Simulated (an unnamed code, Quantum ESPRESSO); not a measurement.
# STM maps of graphene, 3×3 cell, one C replaced by N, part 2 of 4

Aim: filled- and empty-state images of graphene, 3×3 cell, one C replaced by N in the Tersoff-Hamann picture.

Quantum ESPRESSO 7.5; plane-wave DFT, PBEsol, GBRV ultrasoft pseudopotentials; geometry and cross-check by the unnamed code with PAW datasets.

So far: Starting point; Geometry from the unnamed code.

### Step 3. Ground state

Both faces are alike, so no dipole correction is needed.

Level of this step: plane-wave DFT, PBEsol, GBRV ultrasoft pseudopotentials (Quantum ESPRESSO 7.5).

Input file scf.in:

```
&control
  prefix = 'scf'
  outdir = './out'
  pseudo_dir = './pseudo'
  calculation = 'scf'
  tprnfor = .true.
/
&system
  ibrav = 0
  nat = 18
  ntyp = 2
  ecutwfc = 40
  ecutrho = 200
  occupations = 'smearing'
  smearing = 'gaussian'
  degauss = 0.01
  nspin = 2
  starting_magnetization(1) = 0.17
/
&electrons
  conv_thr = 1e-07
  mixing_beta = 0.4
  electron_maxstep = 120
  mixing_mode = 'local-TF'
/
ATOMIC_SPECIES
  N   14.0070  n_pbesol_v1.2.uspp.F.UPF
  C   12.0110  c_pbesol_v1.2.uspp.F.UPF
CELL_PARAMETERS angstrom
  7.40099999999502 0.00000000000000 0.00000000000000
  -3.70049999999751 6.40945401340432 0.00000000000000
  0.00000000000000 0.00000000000000 15.00000000000000
ATOMIC_POSITIONS crystal
  N   0.222222222222 0.111111111111 0.500000000000
  C   0.222576096645 0.443524080754 0.500000000000
  C   0.222576096645 0.779052015892 0.500000000000
  C   0.554281317442 0.110757236688 0.500000000000
  C   0.554281317442 0.443524080754 0.500000000000
  C   0.555555555556 0.777777777778 0.500000000000
  C   0.889809252580 0.110757236688 0.500000000000
  C   0.888888888889 0.444444444444 0.500000000000
  C   0.889809252580 0.779052015892 0.500000000000
  C   0.111620586036 0.221712747297 0.500000000000
  C   0.110588971043 0.555294485521 0.500000000000
  C   0.111620586036 0.889907838739 0.500000000000
  C   0.443425494594 0.221712747297 0.500000000000
  C   0.444520212965 0.555707092597 0.500000000000
  C   0.444520212965 0.888813120368 0.500000000000
  C   0.778038847812 0.222744362290 0.500000000000
  C   0.778038847812 0.555294485521 0.500000000000
  C   0.777626240736 0.888813120368 0.500000000000
K_POINTS automatic
  4 4 1 0 0 0
```

Launch:

```console
$ OMP_NUM_THREADS=1 mpirun -n 4 pw.x -nk 1 -in scf.in > scf.out
```

Log:

```text
Program PWSCF v.7.5 starts
[citation notice left out]

     Parallel version (MPI & OpenMP), running on       4 processor cores
     Number of MPI processes:                 4
     Threads/MPI process:                     1

     MPI processes distributed on     1 nodes
[...]
Current dimensions of program PWSCF are:
     Max number of different atomic species (ntypx) = 10
     Max number of k-points (npk) =  40000
     Max angular momentum in pseudopotentials (lmaxx) =  4
     Message from routine setup:
     using ibrav=0 with symmetry is DISCOURAGED, use correct ibrav instead

     R & G space division:  proc/nbgrp/npool/nimage =       4
     Subspace diagonalization in iterative solution of the eigenvalue problem:
     a serial algorithm will be used

     Parallelization info
     --------------------
     sticks:   dense  smooth     PW     G-vecs:    dense   smooth      PW
     Min         678     540    145                57384    41008    5773
     Max         679     541    146                57389    41011    5782
     Sum        2713    2161    583               229543   164035   23117

     Using Slab Decomposition

     bravais-lattice index     =            0
     lattice parameter (alat)  =      13.9859  a.u.
     unit-cell volume          =    4801.7473 (a.u.)^3
     number of atoms/cell      =           18
     number of atomic types    =            2
     number of electrons       =        73.00
     number of Kohn-Sham states=           44
     kinetic-energy cutoff     =      40.0000  Ry
     charge density cutoff     =     200.0000  Ry
     scf convergence threshold =      1.0E-07
     mixing beta               =       0.4000
     number of iterations used =            8  local-TF  mixing
     Exchange-correlation= SLA  PW   PSX  PSC
                           (   1   4  10   8   0   0   0)

     celldm(1)=  13.985863  celldm(2)=   0.000000  celldm(3)=   0.000000
     celldm(4)=   0.000000  celldm(5)=   0.000000  celldm(6)=   0.000000

     crystal axes: (cart. coord. in units of alat)
               a(1) = (   1.000000   0.000000   0.000000 )
               a(2) = (  -0.500000   0.866025   0.000000 )
               a(3) = (   0.000000   0.000000   2.026753 )

     reciprocal axes: (cart. coord. in units 2 pi/alat)
               b(1) = (  1.000000  0.577350 -0.000000 )
               b(2) = (  0.000000  1.154701  0.000000 )
               b(3) = (  0.000000 -0.000000  0.493400 )

     PseudoPot. # 1 for N  read from file:
     ./pseudo/n_pbesol_v1.2.uspp.F.UPF
     Pseudo is Ultrasoft + core correction, Zval =  5.0
     Generated by new atomic code, or converted to UPF format
     Using radial grid of  729 points,  4 beta functions with:
                l(1) =   0
                l(2) =   0
                l(3) =   1
                l(4) =   1
     Q(r) pseudized with  8 coefficients,  rinner =    0.900   0.900   0.900

     PseudoPot. # 2 for C  read from file:
     ./pseudo/c_pbesol_v1.2.uspp.F.UPF
     Pseudo is Ultrasoft + core correction, Zval =  4.0
     Generated by new atomic code, or converted to UPF format
     Using radial grid of  721 points,  4 beta functions with:
                l(1) =   0
                l(2) =   0
                l(3) =   1
                l(4) =   1
     Q(r) pseudized with  8 coefficients,  rinner =    1.100   1.100   1.100

     atomic species   valence    mass     pseudopotential
     N                 5.00    14.00700     N ( 1.00)
     C                 4.00    12.01100     C ( 1.00)

     Starting magnetic structure
     atomic species   magnetization
     N               0.170
     C               0.000

     12 Sym. Ops. (no inversion) found ( 8 have fractional translation)

   Cartesian axes

     site n.     atom                  positions (alat units)
         1        N      tau(   1) = (   0.1666667   0.0962250   1.0133766  )
         2        C      tau(   2) = (   0.0008141   0.3841031   1.0133766  )
         3        C      tau(   3) = (  -0.1669499   0.6746788   1.0133766  )
         4        C      tau(   4) = (   0.4989027   0.0959186   1.0133766  )
         5        C      tau(   5) = (   0.3325193   0.3841031   1.0133766  )
         6        C      tau(   6) = (   0.1666667   0.6735753   1.0133766  )
         7        C      tau(   7) = (   0.8344306   0.0959186   1.0133766  )
         8        C      tau(   8) = (   0.6666667   0.3849002   1.0133766  )
         9        C      tau(   9) = (   0.5002832   0.6746788   1.0133766  )
        10        C      tau(  10) = (   0.0007642   0.1920089   1.0133766  )
        11        C      tau(  11) = (  -0.1670583   0.4808991   1.0133766  )
        12        C      tau(  12) = (  -0.3333333   0.7706828   1.0133766  )
        13        C      tau(  13) = (   0.3325691   0.1920089   1.0133766  )
        14        C      tau(  14) = (   0.1666667   0.4812565   1.0133766  )
        15        C      tau(  15) = (   0.0001137   0.7697347   1.0133766  )
        16        C      tau(  16) = (   0.6666667   0.1929023   1.0133766  )
        17        C      tau(  17) = (   0.5003916   0.4808991   1.0133766  )
        18        C      tau(  18) = (   0.3332197   0.7697347   1.0133766  )

     number of k points=     4  Gaussian smearing, width (Ry)=  0.0100
                       cart. coord. in units 2pi/alat
        k(    1) = (   0.0000000   0.0000000   0.0000000), wk =   0.0625000
        k(    2) = (   0.0000000   0.2886751   0.0000000), wk =   0.3750000
        k(    3) = (   0.0000000  -0.5773503   0.0000000), wk =   0.1875000
        k(    4) = (   0.2500000   0.4330127   0.0000000), wk =   0.3750000

     Dense  grid:   229543 G-vectors     FFT dimensions: (  72,  72, 128)

     Smooth grid:   164035 G-vectors     FFT dimensions: (  60,  60, 120)

     Generating pointlists ...
     new r_m :   0.0790 (alat units)  1.1052 (a.u.) for type    1
     new r_m :   0.0790 (alat units)  1.1052 (a.u.) for type    2

     Initial potential from superposition of free atoms

     starting charge      72.9993, renormalised to      73.0000

     negative rho (up, down):  1.207E-03 1.206E-03
     Starting wfcs are   72 randomized atomic wfcs

     Self-consistent Calculation

     iteration #  1     ecut=    40.00 Ry     beta= 0.40
     Davidson diagonalization with overlap
     ethr =  1.00E-02,  avg # of iterations =  2.0
[...]
iteration # 11     ecut=    40.00 Ry     beta= 0.40
[...]
negative rho (up, down):  4.998E-04 4.996E-04

[...]
total energy              =    -215.10418819 Ry
     estimated scf accuracy    <       0.00004512 Ry

     total magnetization       =    -0.00 Bohr mag/cell
     absolute magnetization    =     0.00 Bohr mag/cell

     iteration # 12     ecut=    40.00 Ry     beta= 0.40
[...]
negative rho (up, down):  5.751E-04 5.750E-04

[...]
total energy              =    -215.10419449 Ry
     estimated scf accuracy    <       0.00000303 Ry

     total magnetization       =     0.00 Bohr mag/cell
     absolute magnetization    =     0.00 Bohr mag/cell

     iteration # 13     ecut=    40.00 Ry     beta= 0.40
[...]
negative rho (up, down):  5.311E-04 5.311E-04

[...]
total energy              =    -215.10419665 Ry
     estimated scf accuracy    <       0.00000061 Ry

     total magnetization       =    -0.00 Bohr mag/cell
     absolute magnetization    =     0.00 Bohr mag/cell

     iteration # 14     ecut=    40.00 Ry     beta= 0.40
[...]
negative rho (up, down):  5.299E-04 5.299E-04

     Magnetic moment per site  (integrated on atomic sphere of radius R)
     atom   1 (R=0.079)  charge=  2.6944  magn=  0.0000
     atom   2 (R=0.079)  charge=  1.6866  magn=  0.0000
     atom   3 (R=0.079)  charge=  1.6866  magn=  0.0000
     atom   4 (R=0.079)  charge=  1.6866  magn=  0.0000
     atom   5 (R=0.079)  charge=  1.6866  magn=  0.0000
     atom   6 (R=0.079)  charge=  1.6936  magn=  0.0000
     atom   7 (R=0.079)  charge=  1.6866  magn=  0.0000
     atom   8 (R=0.079)  charge=  1.6962  magn=  0.0000
     atom   9 (R=0.079)  charge=  1.6866  magn=  0.0000
     atom  10 (R=0.079)  charge=  1.6628  magn= -0.0000
     atom  11 (R=0.079)  charge=  1.6837  magn= -0.0000
     atom  12 (R=0.079)  charge=  1.6628  magn= -0.0000
     atom  13 (R=0.079)  charge=  1.6628  magn= -0.0000
     atom  14 (R=0.079)  charge=  1.6941  magn= -0.0000
     atom  15 (R=0.079)  charge=  1.6941  magn= -0.0000
     atom  16 (R=0.079)  charge=  1.6837  magn= -0.0000
     atom  17 (R=0.079)  charge=  1.6837  magn= -0.0000
     atom  18 (R=0.079)  charge=  1.6941  magn= -0.0000

[...]
End of self-consistent calculation

 ------ SPIN UP ------------

          k = 0.0000 0.0000 0.0000 ( 20475 PWs)   bands (ev):

   -23.1384 -20.4440 -19.0390 -19.0390 -18.6317 -18.6317 -18.5672 -15.3792
   -14.7300 -14.7300 -14.3872 -12.9440 -12.9440 -12.0038 -11.8078 -11.8078
   -11.4823 -11.4823 -11.4377  -9.8120  -8.4684  -8.4684  -7.8253  -7.6356
    -7.5510  -7.5510  -7.4667  -6.6051  -6.6051  -6.3649  -6.3649  -6.3054
    -5.0830  -5.0830  -2.5861  -1.8955  -1.8955  -1.8199   1.5335   1.8944
     2.4315   2.6812   2.9637   2.9637

          k = 0.0000 0.2887 0.0000 ( 20502 PWs)   bands (ev):

   -23.1155 -20.5383 -19.5303 -19.3455 -18.5373 -18.0224 -17.4122 -16.2971
   -15.7085 -14.2370 -14.1574 -13.8317 -12.7415 -12.7022 -12.0753 -11.7588
   -10.5939 -10.5764  -9.6580  -9.5942  -8.9306  -8.7712  -8.3039  -8.1106
    -7.9183  -7.8234  -7.2423  -7.0581  -7.0236  -5.9966  -5.7244  -5.6255
    -5.4050  -5.0930  -3.5472  -3.2049  -0.9981  -0.5724   0.6702   1.5921
     1.7571   1.8389   2.6469   2.9080

          k = 0.0000-0.5774 0.0000 ( 20498 PWs)   bands (ev):

   -23.0917 -20.6168 -19.8189 -19.4948 -17.9481 -17.2010 -17.0666 -16.8792
   -16.1364 -15.3469 -13.9651 -13.8199 -13.2827 -13.1355 -11.0341 -10.6304
   -10.0855  -9.8748  -9.6771  -9.6527  -9.4028  -8.6289  -8.6120  -8.5460
    -8.2899  -7.4747  -7.4160  -7.2177  -7.1988  -6.4384  -5.9789  -5.2939
    -4.6063  -4.5747  -4.4058  -4.1443  -0.6254   0.1620   0.5423   0.6857
     0.7414   2.3883   2.4629   3.2973

          k = 0.2500 0.4330 0.0000 ( 20548 PWs)   bands (ev):

   -23.0918 -20.5413 -20.1358 -18.9513 -18.4157 -17.4808 -16.9788 -16.3933
   -15.9952 -15.0884 -14.7152 -14.4759 -12.7783 -11.9583 -11.4597 -11.2038
   -10.5727  -9.8263  -9.4210  -9.3076  -9.1856  -8.8575  -8.5306  -8.4161
    -8.3707  -8.0392  -7.1518  -7.1008  -6.6749  -6.3503  -6.0448  -5.9542
    -4.9457  -4.4945  -4.2218  -3.7255  -0.7734  -0.2096   0.1049   0.8092
     2.2019   2.2079   2.6078   3.0536

 ------ SPIN DOWN ----------

          k = 0.0000 0.0000 0.0000 ( 20475 PWs)   bands (ev):

   -23.1382 -20.4439 -19.0390 -19.0390 -18.6317 -18.6317 -18.5672 -15.3792
   -14.7300 -14.7300 -14.3872 -12.9440 -12.9440 -12.0038 -11.8078 -11.8078
   -11.4823 -11.4823 -11.4377  -9.8120  -8.4683  -8.4683  -7.8253  -7.6356
    -7.5510  -7.5510  -7.4667  -6.6051  -6.6051  -6.3649  -6.3649  -6.3054
    -5.0830  -5.0830  -2.5861  -1.8956  -1.8956  -1.8199   1.5336   1.8944
     2.4315   2.6812   2.9637   2.9637

          k = 0.0000 0.2887 0.0000 ( 20502 PWs)   bands (ev):

   -23.1153 -20.5382 -19.5303 -19.3455 -18.5373 -18.0224 -17.4122 -16.2971
   -15.7085 -14.2370 -14.1573 -13.8317 -12.7415 -12.7022 -12.0753 -11.7588
   -10.5939 -10.5764  -9.6580  -9.5942  -8.9306  -8.7711  -8.3039  -8.1106
    -7.9183  -7.8234  -7.2423  -7.0580  -7.0236  -5.9966  -5.7244  -5.6255
    -5.4050  -5.0930  -3.5472  -3.2049  -0.9981  -0.5724   0.6702   1.5921
     1.7571   1.8389   2.6469   2.9080

[...]
the Fermi energy is    -0.8863 ev

!    total energy              =    -215.10419663 Ry
     estimated scf accuracy    <       0.00000010 Ry
     smearing contrib. (-TS)   =      -0.00217641 Ry
     internal energy E=F+TS    =    -215.10202022 Ry

     The total energy is F=E-TS. E is the sum of the following terms:
     one-electron contribution =   -1457.90164951 Ry
     hartree contribution      =     741.10635916 Ry
     xc contribution           =     -66.43962372 Ry
     ewald contribution        =     568.13289385 Ry

     total magnetization       =    -0.00 Bohr mag/cell
     absolute magnetization    =     0.00 Bohr mag/cell

     convergence has been achieved in  14 iterations

     negative rho (up, down):  5.299E-04 5.299E-04

     Forces acting on atoms (cartesian axes, Ry/au):

     atom    1 type  1   force =     0.00000000   -0.00000000    0.00000000
     atom    2 type  2   force =    -0.00032924    0.00016419    0.00000000
     atom    3 type  2   force =    -0.00002243   -0.00036722   -0.00000000
     atom    4 type  2   force =     0.00030681    0.00020303    0.00000000
     atom    5 type  2   force =     0.00032924    0.00016419    0.00000000
     atom    6 type  2   force =    -0.00000000   -0.00000000    0.00000000
     atom    7 type  2   force =    -0.00030681    0.00020303   -0.00000000
     atom    8 type  2   force =    -0.00000000   -0.00000000    0.00000000
     atom    9 type  2   force =     0.00002243   -0.00036722    0.00000000
     atom   10 type  2   force =     0.00266588   -0.00153915    0.00000000
     atom   11 type  2   force =     0.00017876    0.00010321    0.00000000
     atom   12 type  2   force =     0.00000000    0.00307829    0.00000000
     atom   13 type  2   force =    -0.00266588   -0.00153915    0.00000000
     atom   14 type  2   force =    -0.00000000    0.00019477    0.00000000
     atom   15 type  2   force =     0.00016867   -0.00009738    0.00000000
     atom   16 type  2   force =    -0.00000000   -0.00020642    0.00000000
     atom   17 type  2   force =    -0.00017876    0.00010321    0.00000000
     atom   18 type  2   force =    -0.00016867   -0.00009738    0.00000000

     Total force =     0.005430     Total SCF correction =     0.000259

[...]
=------------------------------------------------------------------------------=
   JOB DONE.
=------------------------------------------------------------------------------=
```

Read from the output:

* free energy: -2926.6417 eV
* energy at zero smearing: -2926.6269 eV
* Fermi energy: -0.8863 eV

Routines nest. By routine:

```tsv
routine	calls
PWSCF	1
electrons	1
c_bands	14
cegterg	112
h_psi	605
fftw	30296
vloc_psi	605
sum_band	14
calbec	749
h_psi:calbec	605
add_vuspsi	605
s_psi	605
mix_rho	14
init_run	1
```

### Step 4. Electrostatic potential

The electrostatic potential (plot_num = 11) is written and averaged over planes.

Input file pot.in:

```
&inputpp
  prefix = 'scf'
  outdir = './out'
  filplot = 'pot.dat'
  plot_num = 11
/
```

Launch:

```console
$ OMP_NUM_THREADS=1 mpirun -n 4 pp.x -in pot.in > pot.out
```

Log:

```text
[banner, memory and clock lines left out]
Program POST-PROC v.7.5 starts

          URL

     ./out/scf.save/

     IMPORTANT: XC functional enforced from input :
     Exchange-correlation= PBESOL
                           (   1   4  10   8   0   0   0)
     Any further DFT definition will be discarded
     Please, verify this is what you really want

     negative rho (up, down):  5.299E-04 5.299E-04

     Calling punch_plot, plot_num =  11
     Writing data to file  pot.dat
     Message from routine chdens:
     namelist plot not found or invalid, exiting
```

Numbers from this step:

| Item | Value |
| --- | --- |
| work function of the upper face | 3.431 eV |
| slope of the potential above | -1.82e-5 eV/Å |
| upper vacuum line continued to the top atoms, over the Fermi level | 3.431 eV |
| work function of the lower face | 3.431 eV |
| slope of the potential below | -3.95e-5 eV/Å |
| lower vacuum line continued to the bottom atoms, over the Fermi level | 3.431 eV |

Electrostatic potential energy of an electron; zero at the Fermi level. Table of potential energy, planar mean by z:

```tsv
z (Å)	potential energy, planar mean (eV)
0	3.43
1	3.43
2	3.43
3	3.43
4	3.43
5	3.42
6	3.02
7	-10.1
8	-10.1
9	3.02
10	3.42
11	3.43
12	3.43
13	3.43
14	3.43
```

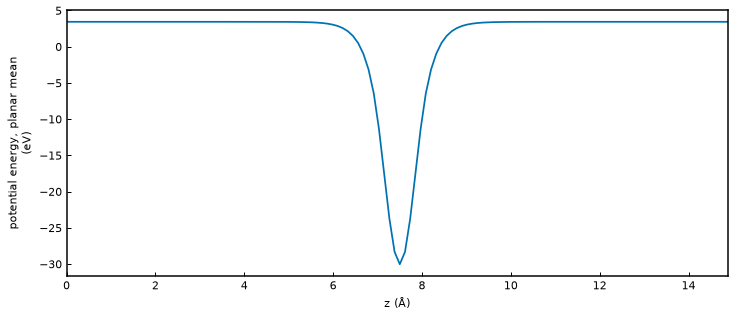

Potential energy, planar mean against z.

The vacuum is flat to 0.1 meV/Å, so its level is well defined. Inside the slab the curve depends on the local part of the pseudopotentials; only the vacuum level has a meaning of its own.

(Continued in part 3 of 4.)

[Logs are printed without paths, hosts, clocks, repeated set-up lines and the standing remarks that a program may print on its own settings, such as how far it seeks lower states.]

[Hosts, paths, dates, database ids (printed as entryN), source tags and the programs' standing remarks are cut or masked in the printed files.]

[Maps of the electrostatic potential energy from the unnamed code leave out the sawtooth potential of an applied field or a dipole correction, so their vacuum need not be flat; planar profiles and work functions include it.]
